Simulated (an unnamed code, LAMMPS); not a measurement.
# Aqueous NH4+ and HSO4-, 4.9 mol of salt per kg of water at 330 K (179 atoms): cost and accuracy of settings, part 3 of 4

Aim: see how far forces, energy, pressure and gap of aqueous NH4+ and HSO4-, 4.9 mol of salt per kg of water at 330 K (179 atoms) move when the settings change, and what each change costs. A setting counts as converged where the r.m.s. difference of forces stays under 1 % of the r.m.s. force.

unnamed code; Kohn-Sham DFT, PBE+D4, PAW (set soft_2), plane waves.

The cell: 61 O, 4 S, 110 H and 4 N. The network of contacts between molecules at the start is that of the classical potential that made the cell. The concentration wasn't checked against solubility and may exceed it. The density was typed from a rule of thumb and may lie off the real one at this temperature. Only the Γ point is sampled, in a cell whose shortest periodic width is 12 Å.

So far. Step 7 (Support functions high): Forces differ from the reference by 12 meV/Å r.m.s., 1.4 % of their size, over a tolerance of 1 %; the energy by -5.9 meV/atom and the pressure by -0.077 GPa. It took 5.9 min and 19 cycles; the reference's time can't be set against it, since the two runs asked for unlike analyses. Step 8 (Functional BLYP+D4): The SCF had stalled; other mixing or a wider smearing would be the next things to try.

## (9) Functional PBE0+D4

PBE0 mixes in a quarter of exact exchange at all ranges. Besides, the parameters of the dispersion term change with the functional.

This step: Kohn-Sham DFT, PBE0+D4, PAW (set soft_2), plane waves (unnamed code).

input.yaml

```yaml
crystal:
  lattice:
    - [11.956, 0.0, 0.0]
    - [0.0, 11.956, 0.0]
    - [0.0, 0.0, 11.956]
  atoms:
    [... the 179 atom lines of step 3 ...]
kpoints:
  mp_grid: { grid: [1, 1, 1] }
hamiltonian:
  xc: pbe0
  dispersion: d4
scf:
  occupations: { method: gaussian, width: 0.05 }
output:
  forces: true
  stress: true
  populations: intrinsic
  dos:
    method: { smearing: { sigma: 0.1 } }
    de: 0.1
    projected: { site_lists: { H: [H], "N": ["N"], O: [O], S: [S] } }
  eigenvalues: true
```

Launch:

```sh
$ dft run input.yaml --threads 8 --pin off --max-ram 15872MiB --backend cpu --events-out ev --progress --plain --runs-dir out
```

Numbers of over 12 decimals in the logs are rounded to 6 here.

Log:

```text
Warning: output.stress: scf.convergence.dr2_threshold = 1e-7 eV (the SCF's general default) is looser than the 1.6e-9 eV advised for a printed stress (1e-10 eV for each atom of the cell: 179, of which 16 are counted). What an SCF threshold leaves in a stress goes as its square root, and in the free energy as the threshold itself, and one threshold admits the most on a small cell: [...]
Warning: output.stress: scf.exx.energy_threshold = 1e-6 eV is looser than the 1.6e-7 eV advised for a stress under a hybrid functional (1e-8 eV for each atom of the cell: 179, of which 16 are counted). Every SCF of the exchange loop can meet its threshold on dr2 while the loop round them stops early: [...]
[...]
Crystal: 179 atoms, lattice volume = 1709.062 Å³
Basis set: ecut = 420 eV, 33371 PW (Γ), exchange–correlation on 160×160×160 points (8 copies of the dense FFT grid, shifted against one another)
Bands: 439, of which v1, the nominal top of the filled ones, is band 260 counted from 1 (259 counted from 0)
Symmetry: 1 space group operations
[...]
k-points: 1
[...]
SCF iter   1: F=—  HF=-41522.892217 eV  |F-HF|=—  |Δ(HF+E_count)|=         —  Δρ=3.39e-3  dr2=2.63e-1  ethr=1.77e-3  ⟨swp⟩=18.0  Hψ=2490  notcnv=0
[...]
iter 5 solved again at ethr=2.67e-8 eV; its pass at ethr=3.79e-7 eV (dr2=1.39e-4 eV) is discarded
SCF iter   5: F=-41522.737991 eV  HF=-41522.737999 eV  |F-HF|=7.66e-6  |Δ(HF+E_count)|=   4.01e-4  Δρ=1.24e-4  dr2=1.40e-4  ethr=2.67e-8  ⟨swp⟩=4.0  Hψ=1491  notcnv=0  defer=4
SCF 1 stopped early in 5 iterations: F = -41522.737991 eV  dr2 = 1.40e-4
[...]
Frozen-core exchange: fock
SCF iter   1: F=—  HF=-41521.461917 eV  |F-HF|=—  |Δ(HF+E_count)|=         —  Δρ=6.12e-3  dr2=4.85e-1  ethr=2.69e-7  ⟨swp⟩=20.0  Hψ=2770  notcnv=1
[...]
SCF iter   5: F=—  HF=-41521.515484 eV  |F-HF|=—  |Δ(HF+E_count)|=   4.09e-3  Δρ=2.88e-4  dr2=1.38e-3  ethr=2.69e-7  ⟨swp⟩=7.0  Hψ=888  notcnv=0  defer=1
SCF iter   6: F=-41521.515060 eV  HF=-41521.515102 eV  |F-HF|=4.20e-5  |Δ(HF+E_count)|=   3.82e-4  Δρ=6.62e-5  dr2=5.84e-5  ethr=2.35e-7  ⟨swp⟩=4.0  Hψ=877  notcnv=0
SCF 2 stopped early in 6 iterations: F = -41521.515060 eV  dr2 = 5.84e-5
  Residual-converged pass: ⟨swp⟩=4.0  Hψ=1159  notcnv=0  max |occ|·‖R‖ = 4.8e-6 eV (tolerance 6.7e-6 eV)  dr2=6.03e-5  dr2_onsite=2.46e-6  max |Δocc| = 0.0e0
[...]
hybrid outer 1: dexx = +2.280e-1 eV, tail = 2.87e-4 eV
Frozen-core exchange: fock
SCF iter   1: F=—  HF=-41521.513641 eV  |F-HF|=—  |Δ(HF+E_count)|=         —  Δρ=3.64e-5  dr2=7.80e-6  ethr=2.76e-7  ⟨swp⟩=20.0  Hψ=1453  notcnv=1
[...]
SCF iter   5: F=—  HF=-41521.513647 eV  |F-HF|=—  |Δ(HF+E_count)|=   9.26e-9  Δρ=1.06e-6  dr2=1.79e-8  ethr=1.16e-11  ⟨swp⟩=6.0  Hψ=917  notcnv=0  defer=1
SCF iter   6: F=-41521.513647 eV  HF=-41521.513647 eV  |F-HF|=1.24e-10  |Δ(HF+E_count)|=   5.17e-9  Δρ=1.97e-7  dr2=8.19e-10  ethr=4.74e-12 (applied; sched 2.98e-12)  ⟨swp⟩=3.0  Hψ=715  notcnv=0
SCF 3 converged in 6 iterations: F = -41521.513647 eV  dr2 = 8.19e-10
[...]
hybrid outer 2: dexx = +5.784e-6 eV, tail = 3.46e-8 eV, Δε = 2.23e-3 eV (about 2.77e-5 eV left of the loop's levels), ΔF = 3.61e-3 eV/Å (tail 2.14e-4)
hybrid SCF converged: 2 outer / 12 inner (+5 warm-up), last move |dexx| = 5.78e-6 eV, tail = 3.46e-8 eV
[...]
Free energy (F): -41521.513648 eV
Frozen-core exchange: fock
[...]
Internal energy: -41521.513648 eV  (E = F + TS)
E sigma→0 (E₀):  -41521.513648 eV
Fermi energy:    0.408851 eV
[...]
Σ components = -41521.513648   (vs F -41521.513648, Δ=0.00e0)
--- Forces (eV/Å), atoms counted from 1 ---
  atom   1  O      1.12832958     0.10029458    -0.20221189
  atom   2  S     -0.97124734     2.14284818    -1.40820332
  atom   3  O      0.16128964     0.12964377     1.81455325
  atom   4  O      0.12776786    -1.75379455     2.18106008
[...]
atom 179  H     -1.20155319    -0.42020053     0.11306527
  max |Σ_I F_I| component: 3.23e-4 eV/Å
--- Stress (GPa, compression-positive) ---
       -1.901959       0.459745      -0.220696
        0.459745      -1.784939      -0.918703
       -0.220696      -0.918704      -3.693961
  P = ⅓ Tr σ = -2.4603 GPa (-24.603 kbar)
--- Band table (eV) ---
[...]
--- intrinsic populations: 179 sites ---
  site symbol       q [e]
     0      O      6.8026
     1      S      3.4681
     2      O      6.8528
[...]
178      H      0.6224
  spilling = -0.000000 (of n_electrons = 520.000000)
```

The job ended after 4.5 min (8 threads of Arm Neoverse V1, shared host; peak memory 5.8 GiB).

The program notes that the exchange threshold is loose for the stress and the SCF threshold is loose for the stress.

Forces differ from the reference by 382 meV/Å r.m.s., 47 % of their size; the pressure by -3.0 GPa and the gap by +2.7 eV. It took 4.5 min and 17 cycles; the reference's time can't be set against it, since the two runs asked for unlike analyses.

## (10) Changed: scf.occupations.method = "cold" and scf.occupations.width = 0.025

Changed here: scf.occupations.method = "cold" and scf.occupations.width = 0.025.

This step: Kohn-Sham DFT, PBE+D4, PAW (set soft_2), plane waves (unnamed code).

input.yaml, the sections that differ from step 9:

```yaml
hamiltonian:
  xc: pbe
  dispersion: d4
scf:
  occupations: { method: cold, width: 0.025 }
output:
  forces: true
  stress: true
  populations: true
  dos:
    method: { smearing: { sigma: 0.1 } }
    de: 0.1
    projected: { site_lists: { H: [H], "N": ["N"], O: [O], S: [S] } }
  eigenvalues: true
# crystal, kpoints: as in step 9
```

Log:

```text
[...]
Crystal: 179 atoms, lattice volume = 1709.062 Å³
Basis set: ecut = 420 eV, 33371 PW (Γ), exchange–correlation on 160×160×160 points (8 copies of the dense FFT grid, shifted against one another)
Bands: 439, of which v1, the nominal top of the filled ones, is band 260 counted from 1 (259 counted from 0)
Symmetry: 1 space group operations
[...]
k-points: 1
[...]
SCF iter   1: F=—  HF=-41523.440543 eV  |F-HF|=—  |Δ(HF+E_count)|=         —  Δρ=3.43e-3  dr2=2.64e-1  ethr=1.77e-3  ⟨swp⟩=5.0  Hψ=1963  notcnv=0  defer=153
[...]
SCF iter   8: F=—  HF=-41523.280849 eV  |F-HF|=—  |Δ(HF+E_count)|=   1.85e-6  S|Δr|=    0.00e0  Δρ=7.99e-6  dr2=9.54e-7  ethr=6.01e-10  ⟨swp⟩=3.0  Hψ=529  notcnv=0  defer=170
SCF iter   9: F=-41523.280849 eV  HF=-41523.280849 eV  |F-HF|=1.40e-8  |Δ(HF+E_count)|=   2.94e-8  S|Δr|=    0.00e0  Δρ=2.09e-6  dr2=6.54e-8  ethr=1.92e-11  ⟨swp⟩=14.0  Hψ=3110  notcnv=0
SCF 1 converged in 9 iterations: F = -41523.280849 eV  dr2 = 6.54e-8
[...]
SCF converged after 9 iterations
[...]
Free energy (F): -41523.280849 eV
[...]
Internal energy: -41523.280849 eV  (E = F + TS)
E sigma→0 (E₀):  -41523.280849 eV
Fermi energy:    0.943574 eV
Step filling:    the computed levels leave a gap of 4.0489 eV = 162.0 smearing widths at the electron count; against every level under it full and every level over it empty, smearing changes F+E_penalty+E_count by +0.00e0 meV and its σ→0 estimate by +0.00e0 meV
[...]
Σ components = -41523.280849   (vs F -41523.280849, Δ=0.00e0)
--- Forces (eV/Å), atoms counted from 1 ---
  atom   1  O      0.93854418     0.32829427    -1.20045242
  atom   2  S     -0.62291051     2.07396976    -1.26803523
  atom   3  O      0.93756386    -0.51533355     1.05002789
  atom   4  O     -0.76007200    -2.40653099     2.78660818
[...]
atom 179  H     -0.90274395     0.10341086     0.04245380
  max |Σ_I F_I| component: 7.23e-5 eV/Å
--- Stress (GPa, compression-positive) ---
        1.035524       0.386605      -0.296548
        0.386605       1.198615      -0.883500
       -0.296548      -0.883499      -0.661066
  P = ⅓ Tr σ = 0.5244 GPa (5.244 kbar)
--- Band table (eV) ---
[...]
--- Löwdin populations: 179 sites ---
  site symbol       q [e]
     0      O      6.6661
     1      S      3.4877
     2      O      6.6815
[...]
178      H      0.6268
  spilling = 0.013568 (of n_electrons = 520.000000)
```

Run time: 19 s. Hardware: 8 threads; peak memory 2.3 GiB; 2.5 min of CPU time.

Forces differ from the reference by 0.001 meV/Å r.m.s., 1.0e-4 % of their size. The change had no effect here: energy, forces and cycles are those of the reference.

Runs without a result: functional BLYP+D4 (cut at the time limit).

## (11) All settings compared

Differences are against the plane-wave reference (Kohn-Sham DFT, PBE+D4, PAW (set soft_2), plane waves), whose r.m.s. force component is 0.821 eV/Å. Energies are set beside the reference only for runs with its functional, potentials and electron count. Times are for 8 threads of Arm Neoverse V1, shared host. The reference's time includes ELF and grids, which some other runs skip.

| run | Δ force, r.m.s. (meV/Å) | share of r.m.s. force (%) | Δ energy (meV/atom) | Δ pressure (GPa) | Δ gap (eV) | cycles | time | host memory (GiB) |
| --- | --- | --- | --- | --- | --- | --- | --- | --- |
| reference | - | - | - | - | - | 9 | 21 s | 2.3 |
| dispersion D3(BJ) | 8.10 | 0.987 | - | -0.0239 | 0 | 9 | 18 s | 2.3 |
| support functions low | 11.8 | 1.44 | -5.86 | -0.0757 | -5.0e-4 | 11 | 90 s | 3.7 |
| spin polarised § | 0.018 | 0.0023 | 0 | -1.0e-4 | 0 | 12 | 24 s | 2.7 |
| support functions high | 11.6 | 1.41 | -5.90 | -0.0768 | 0.001 | 19 | 5.9 min | 10 |
| functional PBE0+D4 | 382 | 46.6 | - | -2.98 | 2.65 | 17 | 4.5 min | 5.8 |
| scf.occupations.method = "cold" and scf.occupations.width = 0.025 | 0.001 | 1.0e-4 | 0 | 0 | 0 | 9 | 19 s | 2.3 |

§ No starting moments were typed, so this run doesn't test for magnetism.

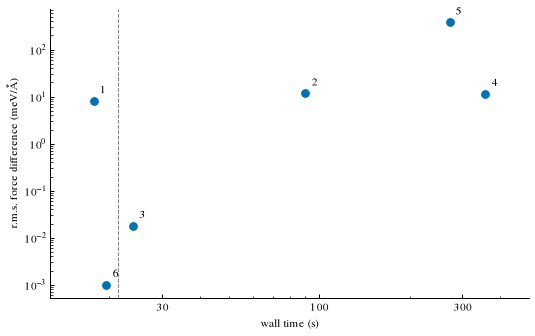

Force difference from the reference against wall time; the dashed line marks the reference's time. Points: 1 dispersion D3(BJ); 2 support functions low; 3 spin polarised; 4 support functions high; 5 functional PBE0+D4; 6 scf.occupations.method = "cold" and scf.occupations.width = 0.025.

## (12) The reference in detail

With the settings judged, the reference run is read for its physics.

Neighbours are counted within 1.21 Å (H-O), 1.27 Å (H-N), 2.08 Å (O-S).

Length of the force by element and coordination:

| element | coordination | atoms | mean length of the force (eV/Å) | spread | least | most |
| --- | --- | --- | --- | --- | --- | --- |
| H | all | 110 | 1.13 | 0.399 | 0.237 | 3.46 |
| N | all | 4 | 2.43 | 1.16 | 1.00 | 4.06 |
| O | all | 61 | 1.13 | 0.965 | 0.108 | 4.66 |
| O | 1 | 12 | 2.48 | 1.33 | 0.692 | 4.66 |
| O | 2 | 49 | 0.796 | 0.414 | 0.108 | 2.30 |
| S | all | 4 | 3.14 | 0.802 | 2.23 | 4.18 |

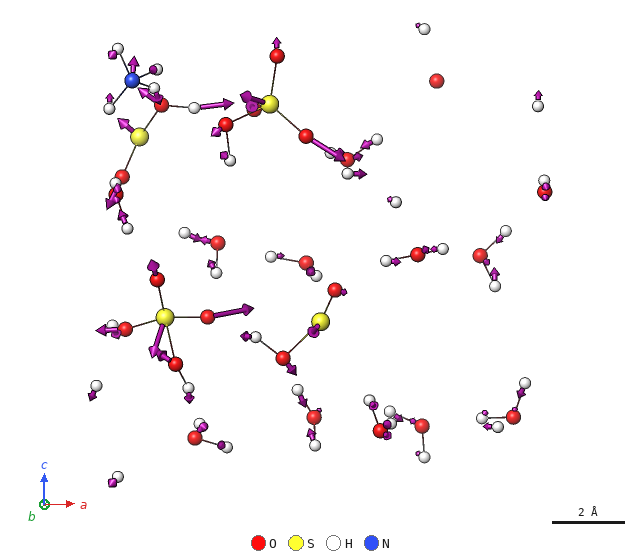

Forces as arrows; the longest in the cell is 4.66 eV/Å. Drawn is a slice 4 Å thick, seen along the normal of the ac plane. Bonds to atoms that aren't drawn are left out.

Löwdin charges by element and coordination (they lack the spilled electrons, 0.039 e an atom on average):

| element | coordination | atoms | mean charge (e) | spread | least | most |
| --- | --- | --- | --- | --- | --- | --- |
| H | all | 110 | 0.382 | 0.0165 | 0.333 | 0.412 |
| N | all | 4 | -0.502 | 0.0238 | -0.536 | -0.472 |
| O | all | 61 | -0.706 | 0.0266 | -0.763 | -0.630 |
| O | 1 | 12 | -0.732 | 0.0214 | -0.763 | -0.681 |
| O | 2 | 49 | -0.699 | 0.0237 | -0.739 | -0.630 |
| S | all | 4 | 2.53 | 0.0155 | 2.51 | 2.55 |

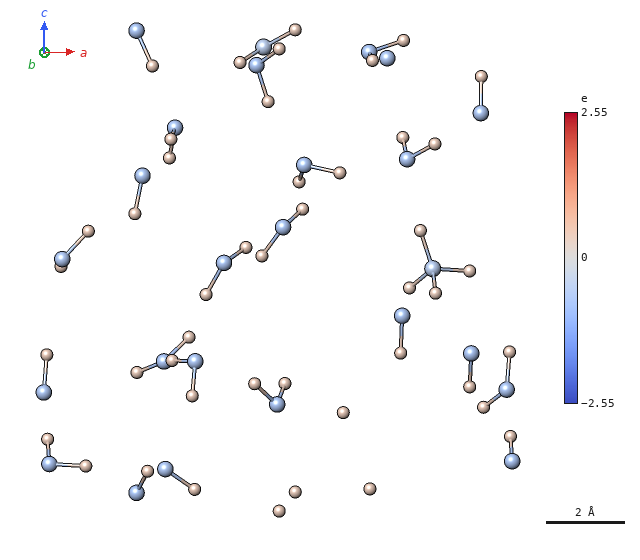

Atoms coloured by Löwdin charge. Drawn is a slice 4 Å thick, seen along the normal of the ac plane. Bonds to atoms that aren't drawn are left out.

States in the cell by windows of 1 eV, zero at the Fermi level; the larger projections on atomic orbitals stand beside the total:

| from (eV) | to (eV) | total | O p | H s | O s |
| --- | --- | --- | --- | --- | --- |
| -14 | -13 | 1.9 | 0.9 | 0.2 | 0.5 |
| -13 | -12 | 4.7 | 2.2 | 0.5 | 1.2 |
| -12 | -11 | 4.6 | 2.6 | 0.6 | 0.7 |
| -11 | -10 | 15.2 | 8.6 | 2.7 | 1.2 |
| -10 | -9 | 44.0 | 25.7 | 11.4 | 1.2 |
| -9 | -8 | 65.4 | 37.0 | 16.8 | 1.5 |
| -8 | -7 | 18.6 | 11.9 | 2.9 | 1.3 |
| -7 | -6 | 23.8 | 20.2 | 1.4 | 1.4 |
| -6 | -5 | 51.6 | 43.1 | 2.9 | 3.6 |
| -5 | -4 | 47.2 | 41.5 | 1.5 | 2.7 |
| -4 | -3 | 66.6 | 64.2 | 0.5 | 0.8 |
| -3 | -2 | 44.7 | 43.8 | 0.2 | 0.1 |
| -2 | -1 | 1.5 | 1.5 | 0.0 | 0.0 |
| -1 | 1 | 0.0 | 0.0 | 0.0 | 0.0 |
| 1 | 2 | 0.6 | 0.0 | 0.4 | 0.1 |
| 2 | 3 | 1.4 | 0.1 | 0.8 | 0.3 |
| 3 | 4 | 15.2 | 2.2 | 6.8 | 2.1 |
| 4 | 5 | 24.1 | 3.1 | 10.7 | 2.7 |

Between -26 and -14 eV lie 122 more states.

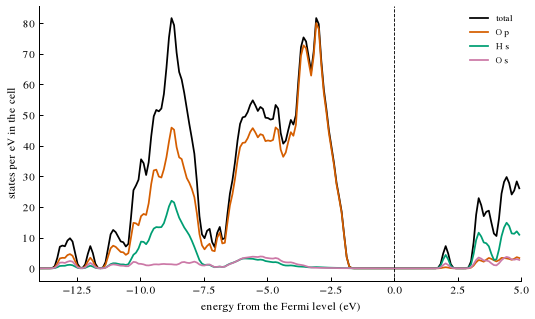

Total and projected density of states, with the broadening of the input.

The levels nearest the highest filled one (over half full), pooled over k-points and spins:

| level less the highest filled one (eV) | occupation |
| --- | --- |
| -0.403 | 2 |
| -0.348 | 2 |
| -0.249 | 2 |
| -0.185 | 2 |
| -0.088 | 2 |
| 0 | 2 |
| 4.05 | 0 |
| 5.23 | 0 |
| 5.33 | 0 |
| 5.38 | 0 |
| 5.46 | 0 |
| 5.63 | 0 |

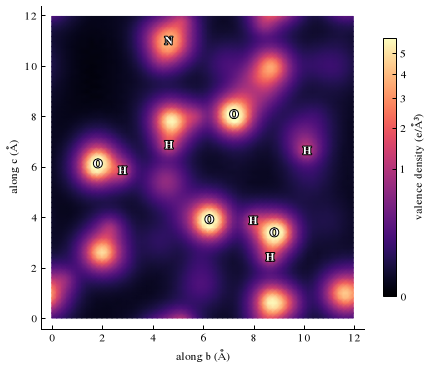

Valence density in the bc plane at fractional x = 0.044, with atoms of O and N and H within 0.2 Å of it. It is the smooth field of the valence electrons, not physical close to the nuclei. The map starts off the cell's origin, so that atoms lie inside it. The colour scale is stretched toward low values.

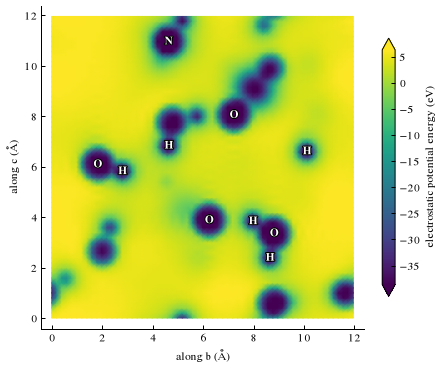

Electrostatic potential energy in the bc plane at fractional x = 0.044, with atoms of O and N and H within 0.2 Å of it. With pseudopotentials it is smooth inside the atoms' cores, unlike the true potential. The map starts off the cell's origin, so that atoms lie inside it.

Mean Löwdin charges: H +0.38, N -0.50, O -0.71, S +2.53 e (they miss 1.4 % of the electrons, so they add up to more than the cell's charge). The largest share in the top eV of filled states is O p (99 % of the projected weight), and in the lowest eV of empty states H s (65 % of the projected weight).

(Part 3 of 4 ends here.)

[Logs are printed without paths, hosts, clocks, repeated set-up lines and the standing remarks that a program may print on its own settings, such as how far it seeks lower states.]

[Hosts, paths, dates, database ids (printed as entryN), source tags and the programs' standing remarks are cut or masked in the printed files.]
